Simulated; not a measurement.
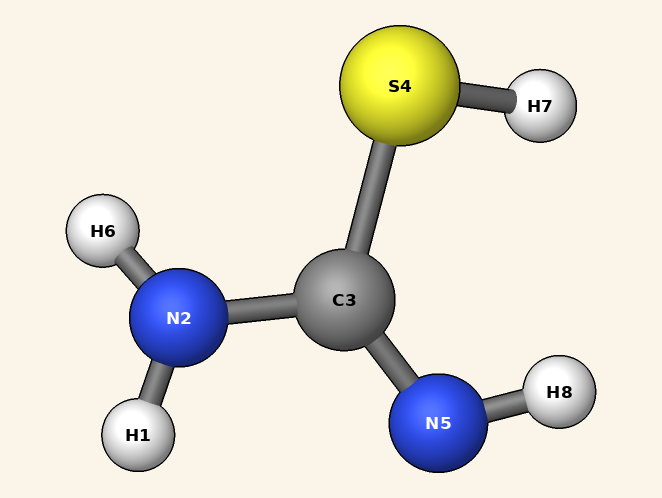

The questions are on Mulliken charges. The computed structure is the end point of a PBE0-D4/def2-TZVP optimisation. Level of theory: RKS PBE0-D4/def2-TZVP.

Give the Mulliken charges atom by atom.

| atom | value (e) |
| --- | --- |
| H1 | 0.25 |
| N2 | −0.44 |
| C3 | 0.15 |
| S4 | −0.20 |
| N5 | −0.37 |
| H6 | 0.25 |
| H7 | 0.15 |
| H8 | 0.21 |

Mulliken values depend strongly on the basis set and can even reverse the polarity of a bond.

Time and hardware: the PBE0-D4/def2-TZVP vibrational analysis behind this (8 atoms in its input) took 49 s of wall time on 4 threads (processor not recorded). The program was a development build.
